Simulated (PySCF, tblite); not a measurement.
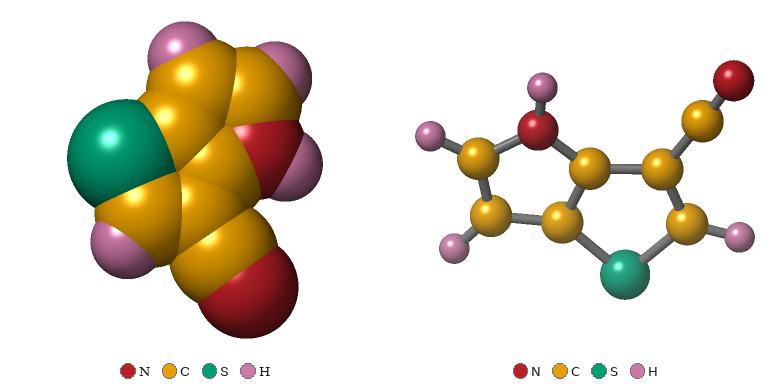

Two views of one molecule.

The computed structure is the end point of a GFN2-xTB optimisation. A GFN2-xTB frequency run at this geometry shows a minimum.

Describe the molecule.

Formula C7H4N2S. Its SMILES string is `N#Cc1csc2cc[nH]c12`. Independent rings (smallest set): 2 of 5 members, 2 of them aromatic. Among its groups: nitrile. This geometry has Cs symmetry. All atoms lie on one plane. Coordination: 1 C linear; 6 C trigonal planar; 1 S bent; 1 N trigonal planar.

More results for the same structure follow; atom numbers are the same in all pictures, views and colours differ.

### Geometry

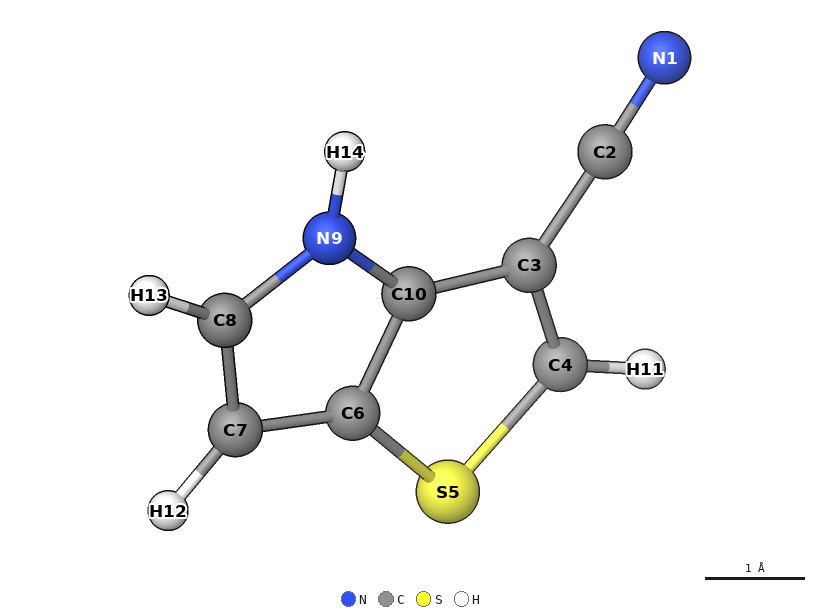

Numbered structure. A GFN2-xTB frequency run at this geometry shows a minimum.

What are the angles C3–C4–S5, C3–C10–C6, C3–C10–N9, C4–S5–C6, C6–C7–C8, C6–C10–N9, C7–C6–C10, C7–C8–N9, C7–C8–H13, C8–C7–H12, C8–N9–C10, C8–N9–H14?

| angle | degrees |
| --- | --- |
| C3–C4–S5 | 114.2 |
| C3–C10–C6 | 113.5 |
| C3–C10–N9 | 138.6 |
| C4–S5–C6 | 90.6 |
| C6–C7–C8 | 105.7 |
| C6–C10–N9 | 107.9 |
| C7–C6–C10 | 107.9 |
| C7–C8–N9 | 110.2 |
| C7–C8–H13 | 129.0 |
| C8–C7–H12 | 126.9 |
| C8–N9–C10 | 108.2 |
| C8–N9–H14 | 125.8 |

### Electronic properties

A GFN2-xTB frequency run at this geometry shows a minimum. Level of theory: PBE0/pcSseg-1, gas phase (PySCF 2.14.0).

**Estimate the dipole moment.**

3.48 D.

**Give the HOMO energy (Kohn–Sham orbital) at this level.**

−6.50 eV.

**Estimate the HOMO–LUMO gap.**

5.11 eV.

### Ring current

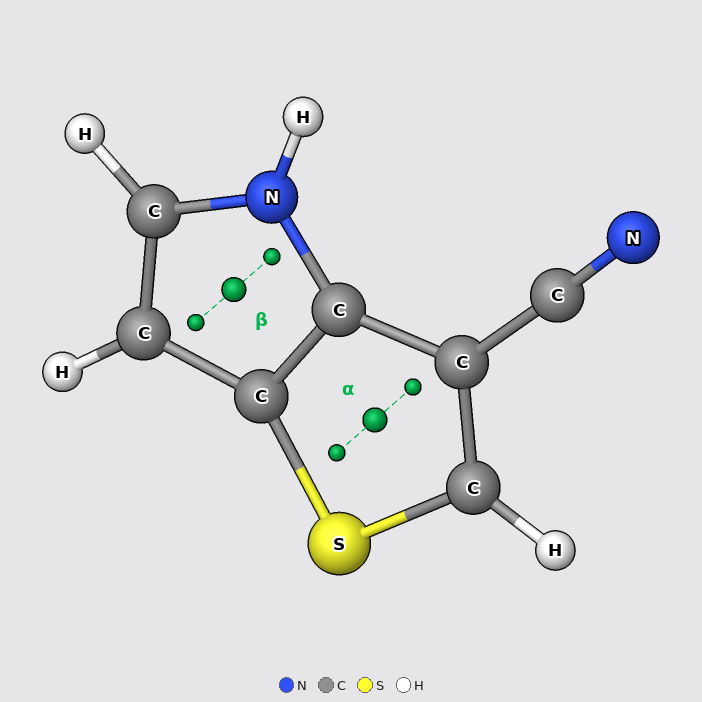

The small points mark where nucleus-independent chemical shifts (NICS) were computed: at the centre of each lettered ring and 1 Å above and below it. A GFN2-xTB frequency run at this geometry shows a minimum. Properties computed with GIAO PBE0/pcSseg-1 NMR shielding, non-relativistic, gas phase (PySCF 2.14.0).

Give NICS(0), NICS(1) and the out-of-plane component NICS(1)zz for each ring (means of the two sides).

```tsv
ring	members	NICS(0)	NICS(1)	NICS(1)zz
α	C4S	−12.5	−10.1	−22.0
β	C4N	−13.9	−11.3	−29.1
```

Values in ppm.

**What do the values say about the ring currents?**

Ring α: diatropic, as in an aromatic ring. Ring β: diatropic, as in an aromatic ring. NICS is one index among several.

### NMR shielding

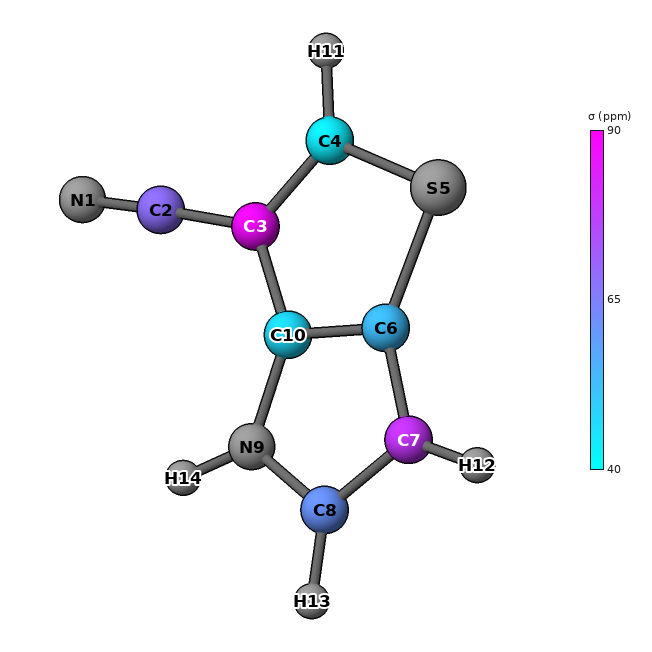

Atoms are coloured by their isotropic NMR shieldings (C only, the others grey). A GFN2-xTB frequency run at this geometry shows a minimum. Properties computed with GIAO PBE0/pcSseg-1 NMR shielding, non-relativistic, gas phase (PySCF 2.14.0).

List the isotropic NMR shieldings of the C atoms.

```json
{"atom": "C2", "σ (ppm)": "67.9"}
{"atom": "C3", "σ (ppm)": "87.6"}
{"atom": "C4", "σ (ppm)": "43.3"}
{"atom": "C6", "σ (ppm)": "52.7"}
{"atom": "C7", "σ (ppm)": "79.3"}
{"atom": "C8", "σ (ppm)": "60.8"}
{"atom": "C10", "σ (ppm)": "46.4"}
```

Wall times with 14 atoms in the input: PBE0/pcSseg-1 NMR shielding in PySCF, 32 s, on one thread of Arm Neoverse V1. The hosts were shared with other jobs, which can slow a run.
